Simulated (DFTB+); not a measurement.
## Geometry relaxation of CH$_{6}$S$_{2}$Si (part 2 of 4)

Continued. System: CH$_{6}$S$_{2}$Si. Method: GFN1-xTB, R-SCC, dispersion built in (DFTB+ 25.1). The geometry comes from this level: PBE0-D4/def2-TZVP.

Geometry of the input (Å):
```
C  -0.8394  1.3681  -1.0527
S  0.3880  1.5224  0.2553
S  1.6783  -0.0219  -0.1855
Si 0.6975  -1.4895  1.0256
H  -0.3791  1.4958  -2.0316
H  -1.5598  2.1719  -0.8832
H  -1.3526  0.4084  -0.9961
H  -0.7156  -1.6390  0.5937
H  0.7426  -1.0958  2.4542
H  1.4233  -2.7717  0.8230
```

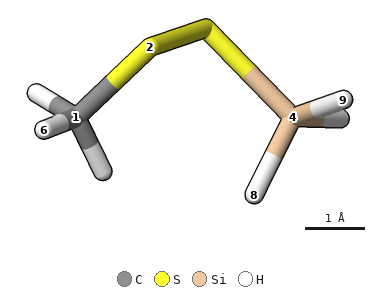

**Figure 1.** The input geometry (stick view, seen at a tilt; atoms are numbered from 1 in the order of the input).

Output, continued:
```
 iSCC Total electronic   Diff electronic      SCC error
    1   -0.14749149E+02    0.00000000E+00    0.20780438E-01
    2   -0.14749227E+02    0.19273064E-02    0.11508270E-01
    3   -0.14749239E+02   -0.77603378E-04    0.44161282E-02
    4   -0.14749239E+02   -0.11983781E-04    0.14804432E-02
    5   -0.14749239E+02   -0.54707020E-06    0.51582762E-03
    6   -0.14749239E+02   -0.19329523E-06    0.17275477E-03
    7   -0.14749239E+02   -0.32705813E-07    0.56934381E-04
    8   -0.14749239E+02   -0.22186715E-08    0.11768342E-04
    9   -0.14749239E+02   -0.77294615E-10    0.11535553E-05
   10   -0.14749239E+02   -0.38943071E-10    0.15195886E-06
   11   -0.14749239E+02   -0.27711167E-12    0.96887442E-07
   12   -0.14749239E+02    0.00000000E+00    0.91912605E-08

Total Energy:                      -14.6485985153 H         -398.6086 eV
Extrapolated to 0K:                -14.6485985153 H         -398.6086 eV
Total Mermin free energy:          -14.6485985153 H         -398.6086 eV
Force related energy:              -14.6485985153 H         -398.6086 eV

total energy  -1.4648599E+01 H       energy change -2.7409062E-04 H
gradient norm  1.2428629E-02 H/a0    max. gradient  4.7279950E-03 H/a0
step length    1.3158717E-01 a0      max. step      7.0762971E-02 a0

--------------------------------------------------------------------------------

***  Geometry step: 10

 iSCC Total electronic   Diff electronic      SCC error
    1   -0.14747185E+02    0.00000000E+00    0.14611506E-01
    2   -0.14747235E+02    0.20546460E-02    0.83126001E-02
    3   -0.14747241E+02   -0.50062123E-04    0.38639121E-02
    4   -0.14747241E+02   -0.60709484E-05    0.11934882E-02
    5   -0.14747242E+02   -0.46775875E-06    0.38386147E-03
    6   -0.14747242E+02   -0.13403285E-06    0.12710820E-03
    7   -0.14747242E+02   -0.20690145E-07    0.36955868E-04
    8   -0.14747242E+02   -0.12120314E-08    0.95349942E-05
    9   -0.14747242E+02   -0.33942626E-10    0.96528226E-06
   10   -0.14747242E+02   -0.20277113E-10    0.11046757E-06
   11   -0.14747242E+02   -0.21138646E-12    0.84468234E-07
   12   -0.14747242E+02   -0.71054274E-14    0.67236078E-08

Total Energy:                      -14.6488409171 H         -398.6152 eV
Extrapolated to 0K:                -14.6488409171 H         -398.6152 eV
Total Mermin free energy:          -14.6488409171 H         -398.6152 eV
Force related energy:              -14.6488409171 H         -398.6152 eV

total energy  -1.4648841E+01 H       energy change -2.4240180E-04 H
gradient norm  1.3386873E-02 H/a0    max. gradient  5.3019926E-03 H/a0
step length    1.0126828E-01 a0      max. step      5.3931864E-02 a0

--------------------------------------------------------------------------------

***  Geometry step: 11

 iSCC Total electronic   Diff electronic      SCC error
    1   -0.14745078E+02    0.00000000E+00    0.13490193E-01
    2   -0.14745130E+02    0.21637579E-02    0.70025653E-02
    3   -0.14745134E+02   -0.51940080E-04    0.37843740E-02
    4   -0.14745135E+02   -0.42272445E-05    0.10404437E-02
    5   -0.14745135E+02   -0.59962297E-06    0.31377650E-03
    6   -0.14745135E+02   -0.11032056E-06    0.12033837E-03
    7   -0.14745135E+02   -0.15851604E-07    0.32424559E-04
    8   -0.14745135E+02   -0.10238672E-08    0.92054572E-05
    9   -0.14745135E+02   -0.51935345E-10    0.89802408E-06
   10   -0.14745135E+02   -0.12837731E-10    0.11817874E-06
   11   -0.14745135E+02   -0.21316282E-12    0.66914549E-07
   12   -0.14745135E+02    0.53290705E-14    0.59103955E-08

Total Energy:                      -14.6492263305 H         -398.6257 eV
Extrapolated to 0K:                -14.6492263305 H         -398.6257 eV
Total Mermin free energy:          -14.6492263305 H         -398.6257 eV
Force related energy:              -14.6492263305 H         -398.6257 eV

total energy  -1.4649226E+01 H       energy change -3.8541343E-04 H
gradient norm  1.6817885E-02 H/a0    max. gradient  7.4147949E-03 H/a0
step length    1.0598287E-01 a0      max. step      5.3944513E-02 a0

--------------------------------------------------------------------------------

***  Geometry step: 12

 iSCC Total electronic   Diff electronic      SCC error
    1   -0.14743792E+02    0.00000000E+00    0.12419369E-01
    2   -0.14743836E+02    0.13429349E-02    0.47732935E-02
    3   -0.14743839E+02   -0.44638068E-04    0.29279339E-02
    4   -0.14743839E+02   -0.21229043E-05    0.78057357E-03
    5   -0.14743839E+02   -0.42688255E-06    0.18024615E-03
    6   -0.14743839E+02   -0.61513843E-07    0.95766169E-04
    7   -0.14743839E+02   -0.48838924E-08    0.21015755E-04
    8   -0.14743839E+02   -0.70136608E-09    0.63610186E-05
    9   -0.14743839E+02   -0.38351544E-10    0.57233298E-06
   10   -0.14743839E+02   -0.32702729E-11    0.84453971E-07
   11   -0.14743839E+02   -0.79936058E-13    0.27295431E-07
   12   -0.14743839E+02    0.17763568E-14    0.39474356E-08

Total Energy:                      -14.6498315354 H         -398.6422 eV
Extrapolated to 0K:                -14.6498315354 H         -398.6422 eV
Total Mermin free energy:          -14.6498315354 H         -398.6422 eV
Force related energy:              -14.6498315354 H         -398.6422 eV

total energy  -1.4649832E+01 H       energy change -6.0520486E-04 H
gradient norm  2.2070933E-02 H/a0    max. gradient  1.0649418E-02 H/a0
step length    1.2162449E-01 a0      max. step      5.3758510E-02 a0

--------------------------------------------------------------------------------

***  Geometry step: 13

 iSCC Total electronic   Diff electronic      SCC error
    1   -0.14744306E+02    0.00000000E+00    0.11858162E-01
    2   -0.14744338E+02   -0.46669452E-03    0.43809137E-02
    3   -0.14744339E+02   -0.32151350E-04    0.28439832E-02
    4   -0.14744339E+02   -0.11140992E-05    0.88832001E-03
    5   -0.14744339E+02   -0.16203691E-06    0.15261079E-03
    6   -0.14744339E+02   -0.55780548E-07    0.75963822E-04
    7   -0.14744339E+02   -0.31544403E-08    0.13453576E-04
    8   -0.14744339E+02   -0.43091575E-09    0.18809662E-05
    9   -0.14744339E+02   -0.24929392E-10    0.12868717E-06
   10   -0.14744339E+02   -0.50626170E-12    0.33583860E-07
   11   -0.14744339E+02   -0.53290705E-14    0.20078391E-07
   12   -0.14744339E+02   -0.17763568E-14    0.18047448E-08

Total Energy:                      -14.6506104387 H         -398.6634 eV
Extrapolated to 0K:                -14.6506104387 H         -398.6634 eV
Total Mermin free energy:          -14.6506104387 H         -398.6634 eV
Force related energy:              -14.6506104387 H         -398.6634 eV

total energy  -1.4650610E+01 H       energy change -7.7890334E-04 H
gradient norm  2.4141864E-02 H/a0    max. gradient  1.0943288E-02 H/a0
step length    1.4484384E-01 a0      max. step      6.2974543E-02 a0

--------------------------------------------------------------------------------

***  Geometry step: 14

 iSCC Total electronic   Diff electronic      SCC error
    1   -0.14746814E+02    0.00000000E+00    0.11716620E-01
    2   -0.14746840E+02   -0.24744728E-02    0.62192707E-02
    3   -0.14746841E+02   -0.26130585E-04    0.36497243E-02
    4   -0.14746841E+02   -0.12522773E-05    0.11684275E-02
    5   -0.14746841E+02   -0.11768650E-07    0.24710948E-03
    6   -0.14746841E+02   -0.10182341E-06    0.86004961E-04
    7   -0.14746841E+02   -0.78522522E-08    0.17345062E-04
    8   -0.14746841E+02   -0.43912607E-09    0.25725647E-05
    9   -0.14746841E+02   -0.25121238E-10    0.11418369E-06
   10   -0.14746841E+02   -0.99298347E-12    0.25844201E-07
   11   -0.14746841E+02   -0.17763568E-14    0.17674899E-07
   12   -0.14746841E+02   -0.17763568E-14    0.28050309E-08

Total Energy:                      -14.6514645881 H         -398.6866 eV
Extrapolated to 0K:                -14.6514645881 H         -398.6866 eV
Total Mermin free energy:          -14.6514645881 H         -398.6866 eV
Force related energy:              -14.6514645881 H         -398.6866 eV

total energy  -1.4651465E+01 H       energy change -8.5414936E-04 H
gradient norm  1.9000952E-02 H/a0    max. gradient  7.1843666E-03 H/a0
step length    1.6311204E-01 a0      max. step      8.0092976E-02 a0

--------------------------------------------------------------------------------

***  Geometry step: 15

 iSCC Total electronic   Diff electronic      SCC error
    1   -0.14750295E+02    0.00000000E+00    0.74103258E-02
    2   -0.14750302E+02   -0.34539591E-02    0.40786365E-02
    3   -0.14750303E+02   -0.70911134E-05    0.18858788E-02
    4   -0.14750303E+02   -0.95080727E-06    0.60774706E-03
    5   -0.14750303E+02   -0.42095058E-07    0.15880768E-03
    6   -0.14750303E+02   -0.38194479E-07    0.30775812E-04
    7   -0.14750303E+02   -0.40491095E-08    0.73630275E-05
    8   -0.14750303E+02   -0.30809844E-09    0.33933671E-05
    9   -0.14750303E+02   -0.98570041E-11    0.25175836E-06
   10   -0.14750303E+02   -0.12292389E-11    0.21680219E-07
   11   -0.14750303E+02   -0.71054274E-14    0.16839227E-07
   12   -0.14750303E+02    0.00000000E+00    0.13982380E-08

Total Energy:                      -14.6519489440 H         -398.6998 eV
Extrapolated to 0K:                -14.6519489440 H         -398.6998 eV
Total Mermin free energy:          -14.6519489440 H         -398.6998 eV
Force related energy:              -14.6519489440 H         -398.6998 eV

total energy  -1.4651949E+01 H       energy change -4.8435587E-04 H
gradient norm  1.0046438E-02 H/a0    max. gradient  4.1336949E-03 H/a0
step length    8.9331773E-02 a0      max. step      5.0058560E-02 a0

--------------------------------------------------------------------------------

***  Geometry step: 16

 iSCC Total electronic   Diff electronic      SCC error
    1   -0.14751511E+02    0.00000000E+00    0.12502993E-01
    2   -0.14751539E+02   -0.12079972E-02    0.65516564E-02
    3   -0.14751542E+02   -0.27719500E-04    0.27951018E-02
    4   -0.14751542E+02   -0.32260695E-05    0.12088371E-02
    5   -0.14751542E+02   -0.49889069E-07    0.25973990E-03
    6   -0.14751542E+02   -0.90018332E-07    0.69481837E-04
    7   -0.14751542E+02   -0.97321813E-08    0.21118256E-04
    8   -0.14751542E+02   -0.41489834E-09    0.51076498E-05
    9   -0.14751542E+02   -0.21126212E-10    0.37039688E-06
   10   -0.14751542E+02   -0.86313179E-11    0.30876892E-07
   11   -0.14751542E+02   -0.10658141E-13    0.18004475E-07
   12   -0.14751542E+02   -0.35527137E-14    0.22712916E-08

Total Energy:                      -14.6520923366 H         -398.7037 eV
Extrapolated to 0K:                -14.6520923366 H         -398.7037 eV
Total Mermin free energy:          -14.6520923366 H         -398.7037 eV
Force related energy:              -14.6520923366 H         -398.7037 eV

total energy  -1.4652092E+01 H       energy change -1.4339262E-04 H
gradient norm  7.9596995E-03 H/a0    max. gradient  3.6177709E-03 H/a0
step length    6.6573935E-02 a0      max. step      4.4149699E-02 a0

--------------------------------------------------------------------------------

***  Geometry step: 17

 iSCC Total electronic   Diff electronic      SCC error
    1   -0.14753634E+02    0.00000000E+00    0.77995217E-02
    2   -0.14753651E+02   -0.20913574E-02    0.46099422E-02
    3   -0.14753652E+02   -0.16945313E-04    0.24315209E-02
    4   -0.14753652E+02   -0.16075185E-05    0.92860795E-03
    5   -0.14753653E+02   -0.14025262E-06    0.24978805E-03
    6   -0.14753653E+02   -0.66833314E-07    0.83968105E-04
    7   -0.14753653E+02   -0.10890075E-07    0.12686655E-04
    8   -0.14753653E+02   -0.82100549E-09    0.56573729E-05
    9   -0.14753653E+02   -0.24696689E-10    0.88195082E-06
   10   -0.14753653E+02   -0.58548721E-11    0.10035482E-06
   11   -0.14753653E+02   -0.95923269E-13    0.26126989E-07
   12   -0.14753653E+02   -0.35527137E-14    0.28624458E-08

Total Energy:                      -14.6521434496 H         -398.7051 eV
Extrapolated to 0K:                -14.6521434496 H         -398.7051 eV
Total Mermin free energy:          -14.6521434496 H         -398.7051 eV
Force related energy:              -14.6521434496 H         -398.7051 eV

total energy  -1.4652143E+01 H       energy change -5.1113012E-05 H
gradient norm  9.8881675E-03 H/a0    max. gradient  4.0788172E-03 H/a0
step length    6.1725656E-02 a0      max. step      2.8468477E-02 a0

--------------------------------------------------------------------------------

***  Geometry step: 18

 iSCC Total electronic   Diff electronic      SCC error
    1   -0.14752824E+02    0.00000000E+00    0.56132912E-02
    2   -0.14752832E+02    0.82895209E-03    0.28246740E-02
    3   -0.14752833E+02   -0.82589186E-05    0.14665955E-02
    4   -0.14752833E+02   -0.74138165E-06    0.50899257E-03
    5   -0.14752833E+02   -0.87383249E-07    0.13876179E-03
    6   -0.14752833E+02   -0.14324685E-07    0.48511208E-04
    7   -0.14752833E+02   -0.29434712E-08    0.54952408E-05
    8   -0.14752833E+02   -0.19654856E-09    0.29271935E-05
    9   -0.14752833E+02   -0.26343372E-11    0.23707675E-06
   10   -0.14752833E+02   -0.25917046E-11    0.15874630E-07
   11   -0.14752833E+02   -0.17763568E-14    0.80256271E-08

Total Energy:                      -14.6522421750 H         -398.7078 eV
Extrapolated to 0K:                -14.6522421750 H         -398.7078 eV
Total Mermin free energy:          -14.6522421750 H         -398.7078 eV
Force related energy:              -14.6522421750 H         -398.7078 eV

total energy  -1.4652242E+01 H       energy change -9.8725445E-05 H
gradient norm  6.5431425E-03 H/a0    max. gradient  2.5701455E-03 H/a0
step length    3.2447631E-02 a0      max. step      1.4518757E-02 a0

--------------------------------------------------------------------------------

***  Geometry step: 19

 iSCC Total electronic   Diff electronic      SCC error
    1   -0.14752256E+02    0.00000000E+00    0.45772665E-02
    2   -0.14752263E+02    0.57642144E-03    0.19510604E-02
    3   -0.14752263E+02   -0.65036601E-05    0.10835220E-02
    4   -0.14752263E+02   -0.42359343E-06    0.32843392E-03
    5   -0.14752263E+02   -0.71911469E-07    0.13652959E-03
    6   -0.14752263E+02   -0.59076264E-08    0.33817530E-04
    7   -0.14752263E+02   -0.14113191E-08    0.44708012E-05
    8   -0.14752263E+02   -0.96061825E-10    0.24149335E-05
    9   -0.14752263E+02   -0.10906831E-11    0.19610267E-06
   10   -0.14752263E+02   -0.11688428E-11    0.24685872E-07
   11   -0.14752263E+02   -0.71054274E-14    0.35581916E-08

Total Energy:                      -14.6523437918 H         -398.7106 eV
Extrapolated to 0K:                -14.6523437918 H         -398.7106 eV
Total Mermin free energy:          -14.6523437918 H         -398.7106 eV
Force related energy:              -14.6523437918 H         -398.7106 eV

total energy  -1.4652344E+01 H       energy change -1.0161677E-04 H
gradient norm  4.2840229E-03 H/a0    max. gradient  1.5462926E-03 H/a0
step length    3.8473222E-02 a0      max. step      1.4690230E-02 a0

--------------------------------------------------------------------------------

***  Geometry step: 20

 iSCC Total electronic   Diff electronic      SCC error
    1   -0.14752248E+02    0.00000000E+00    0.15206364E-02
    2   -0.14752248E+02    0.15703759E-04    0.49555060E-03
    3   -0.14752248E+02   -0.51252071E-06    0.35785778E-03
    4   -0.14752248E+02   -0.14919570E-07    0.15147475E-03
    5   -0.14752248E+02   -0.30559182E-08    0.28937323E-04
    6   -0.14752248E+02   -0.70448003E-09    0.57472445E-05
    7   -0.14752248E+02   -0.10103207E-09    0.12993167E-05
    8   -0.14752248E+02   -0.13191226E-10    0.96156617E-06
    9   -0.14752248E+02   -0.11723955E-12    0.16109145E-06
   10   -0.14752248E+02   -0.42632564E-13    0.38735335E-08

Total Energy:                      -14.6524178791 H         -398.7126 eV
Extrapolated to 0K:                -14.6524178791 H         -398.7126 eV
Total Mermin free energy:          -14.6524178791 H         -398.7126 eV
Force related energy:              -14.6524178791 H         -398.7126 eV

total energy  -1.4652418E+01 H       energy change -7.4087236E-05 H
gradient norm  4.7840716E-03 H/a0    max. gradient  2.0564428E-03 H/a0
step length    3.5126330E-02 a0      max. step      1.6904588E-02 a0

--------------------------------------------------------------------------------

***  Geometry step: 21

 iSCC Total electronic   Diff electronic      SCC error
    1   -0.14752502E+02    0.00000000E+00    0.17280399E-02
    2   -0.14752502E+02   -0.25373739E-03    0.99822731E-03
    3   -0.14752502E+02   -0.35579847E-06    0.39384817E-03
    4   -0.14752502E+02   -0.74943095E-07    0.15947500E-03
    5   -0.14752502E+02   -0.42031143E-08    0.48651462E-04
    6   -0.14752502E+02   -0.14647448E-08    0.18917611E-04
    7   -0.14752502E+02   -0.41734971E-09    0.25888890E-05
    8   -0.14752502E+02   -0.34654946E-10    0.74946253E-06
    9   -0.14752502E+02   -0.11404211E-11    0.28496799E-06
   10   -0.14752502E+02   -0.72830630E-13    0.18870643E-07
   11   -0.14752502E+02   -0.10658141E-13    0.84726659E-09

Total Energy:                      -14.6524711490 H         -398.7140 eV
Extrapolated to 0K:                -14.6524711490 H         -398.7140 eV
Total Mermin free energy:          -14.6524711490 H         -398.7140 eV
Force related energy:              -14.6524711490 H         -398.7140 eV

total energy  -1.4652471E+01 H       energy change -5.3269953E-05 H
gradient norm  4.8240094E-03 H/a0    max. gradient  1.8224548E-03 H/a0
step length    3.4755444E-02 a0      max. step      1.6154548E-02 a0

--------------------------------------------------------------------------------

***  Geometry step: 22
```

Cost: the DFTB+ run behind this (10 atoms in its input) took 0.77 s (wall time) on one thread of Intel Xeon Platinum 8259CL (Skylake/Cascade Lake). The command was `dftb+ > run.log`. The host was shared, so the time is rough.
